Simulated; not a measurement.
Run report: RhN, single-point calculation (part 1 of 2)

The run: single-point calculation of RhN (4 atoms in the cell). Method and program: DFT LDA+U, scalar-relativistic, plane waves, PAW, Ueff = 7 eV on Rh atom 1 d; Ueff = 7 eV on Rh atom 3 d.

The structure was built on a prototype by a generator; it need not be a known phase. The run did not end well. It belongs to a series of runs on one base structure; here: total moment locked. Figures and captions count atoms from 1; the log counts them from 0 in places.

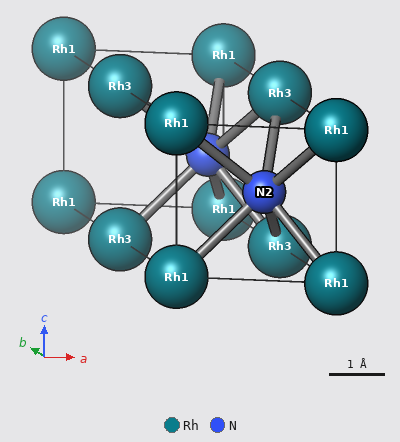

The input geometry (ball-and-stick view of the cell of the calculation, seen slightly off an axis; atoms are numbered from 1 in the order of the input). An atom can appear more than once, as a periodic image. Near neighbours in the periodic cell (some may lie outside the picture): Rh has 6 N at 2.24 Å; N has 6 Rh at 2.24 Å.

Input file:
```yaml
crystal:
  lattice:
    - [2.96282787, 0.0, 0.0]
    - [-2.96282788, 5.1317684, 0.0]
    - [0.0, 0.0, 2.89157321]
  atoms:
    - { symbol: Rh, position: [0.0, 0.0, 0.0], spin: 3.0 }
    - { symbol: "N", position: [0.6666666667, 0.1666666667, 0.5] }
    - { symbol: Rh, position: [0.0, 0.5, 0.0], spin: 3.0 }
    - { symbol: "N", position: [0.6666666667, 0.6666666667, 0.5] }
basis:
  ecutwfc: 420
  ecutrho_ratio: 4
kpoints:
  mp_grid: { grid: [7, 7, 7] }
hamiltonian:
  xc: lda
  hubbard:
    sites:
      - { site: 0, l: d, u_eff: 7.0, starting_ns: [{ spin: up, occupation_matrix: s0up }, { spin: down, occupation_matrix: s0down }] }
      - { site: 2, l: d, u_eff: 7.0, starting_ns: [{ spin: up, occupation_matrix: s2up }, { spin: down, occupation_matrix: s2down }] }
    occupation_matrices:
      s0up:
        matrix:
          - [0.97, 0.0, 0.0, 0.0, 0.0]
          - [0.0, 0.97, 0.0, 0.0, 0.0]
          - [0.0, 0.0, 0.97, 0.0, 0.0]
          - [0.0, 0.0, 0.0, 0.97, 0.0]
          - [0.0, 0.0, 0.0, 0.0, 0.97]
      s0down:
        matrix:
          - [0.96999, 0.0, 0.0, 0.00285, 0.0]
          - [0.0, 0.02, 0.0, 0.0, 0.0]
          - [0.0, 0.0, 0.02, 0.0, 0.0]
          - [0.00285, 0.0, 0.0, 0.02001, 0.0]
          - [0.0, 0.0, 0.0, 0.0, 0.02]
      s2up:
        matrix:
          - [0.97, 0.0, 0.0, 0.0, 0.0]
          - [0.0, 0.97, 0.0, 0.0, 0.0]
          - [0.0, 0.0, 0.97, 0.0, 0.0]
          - [0.0, 0.0, 0.0, 0.97, 0.0]
          - [0.0, 0.0, 0.0, 0.0, 0.97]
      s2down:
        matrix:
          - [0.96999, 0.0, 0.0, 0.00285, 0.0]
          - [0.0, 0.02, 0.0, 0.0, 0.0]
          - [0.0, 0.0, 0.02, 0.0, 0.0]
          - [0.00285, 0.0, 0.0, 0.02001, 0.0]
          - [0.0, 0.0, 0.0, 0.0, 0.02]
    ns_hold: { iters: 8 }
scf:
  occupations: { method: gaussian, width: 0.05 }
  lower_state_search: "off"
  max_iter: 150
output:
  forces: true
  stress: true
  eigenvalues: true
  populations: true
  hubbard: { sites: [{ site: 0, l: d }, { site: 2, l: d }] }
magnetization:
  spin_polarized: true
  initial_magnetization: 6.0
  spin_locking: { lock_magnetization: hard }
```

Hardware: 2 threads of Arm Neoverse V1, 16 GiB of memory available, shared host.

Launch command:
```bash
dft run input.yaml --threads 2 --pin off --max-ram 3072MiB --backend cpu --events-out ev --progress --plain --runs-dir out
```

Log:
```
Warning: output.stress: scf.convergence.dr2_threshold = 1e-7 eV (the SCF's general default) is looser than the 4e-10 eV advised for a printed stress (1e-10 eV for each atom of the cell: 4). What an SCF threshold leaves in a stress goes as its square root, and in the free energy as the threshold itself, and one threshold admits the most on a small cell: of the crystals measured, under no hybrid functional and no lock of the moments, on runs that ended without the residual-converged pass, on stresses that held no estimate of that error, the worst erred by over 100 MPa in a component at 1e-7 eV an atom and by under 5 at 1e-10. Set scf.convergence.dr2_threshold to 4e-10 eV or tighter. The threshold is an SCF's pass mark: one that does not reach it within its budget of iterations ends unconverged, or closes short of it on a stop that the run arms, and scf.convergence.dr2_threshold's page says what that costs each kind of run
Rh: projections on atomic orbitals take those of the free atom [Ar 3d10] 4s2 4p6 4d8 5s1, of charge +0.00 (hamiltonian.pseudopotentials.projection_atoms); the dataset's partial waves leave at most 8.9e-6 of an orbital's norm unspanned inside its sphere
N: projections on atomic orbitals take those of the free atom [He] 2s2 2p3, of charge +0.00 (hamiltonian.pseudopotentials.projection_atoms); the dataset's partial waves leave at most 9.3e-9 of an orbital's norm unspanned inside its sphere
Engine: dft, aarch64-unknown-linux-gnu
Pseudopotentials: kind: paw
Pseudopotential: Rh, paw, valence charge 17, recommended cutoff 420 eV (normal), Rh.paw
Pseudopotential: N, paw, valence charge 5, recommended cutoff 420 eV (normal), N.paw
Functional definition: SPW92
  exchange = slater_x
  correlation = pw_c
Crystal: 4 atoms, lattice volume = 43.965 Å³
Basis set: ecut = 420 eV, 833 PW (Γ)
Bands: 30, of which v1, the nominal top of the filled ones, is band 22 counted from 1 (21 counted from 0)
Symmetry: 8 space group operations
Space group: P-6m2 (ITA 187), of the structure as read, at distance tolerance 3.5e-5 Å
Magnetic group: BNS 187.209 (UNI 1439), of the structure as read, at distance tolerance 3.5e-5 Å
k-points: 64 of 343 (time reversal used)
Non-local potential: Rh, projectors of the file, l = 0: 3, l = 1: 2, l = 2: 2, l = 3: 1
Non-local potential: N, projectors of the file, l = 0: 2, l = 1: 2, l = 2: 1
PAW form: soft (Blöchl's): semilocal exchange-correlation on the pseudo side does not see the compensation charge
PAW frozen core: Rh, regenerated for the run's functional, and the local potential with it (the file was generated under x = pbe(κ = 0.804, μ = 0.2195149727645171), c = pbe(β = 0.06672455060314922))
PAW frozen core: N, regenerated for the run's functional, and the local potential with it (the file was generated under x = pbe(κ = 0.804, μ = 0.2195149727645171), c = pbe(β = 0.06672455060314922))
PAW one-centre angular grid: Rh, 590 points (default); XC on 64 Gauss nodes
PAW one-centre angular grid: N, 110 points (default); XC on 64 Gauss nodes
Initial density: superposition of atomic densities (chi_scale 0.1, normalization cell, long waves kept (reshape's long-wave potential 0.00 eV rms))
Starting moments: Σ|m| = 6 μB on 2 of 4 sites
Initial wavefunctions: pseudopotential atomic-orbital guess
Functional: x = slater, c = lda
```

Timing: the run behind this (4 atoms in its input) was stopped at its time limit after 2.4 min of wall time on 2 threads of Arm Neoverse V1. The machine was shared, so the time is rough. The program was a development build.
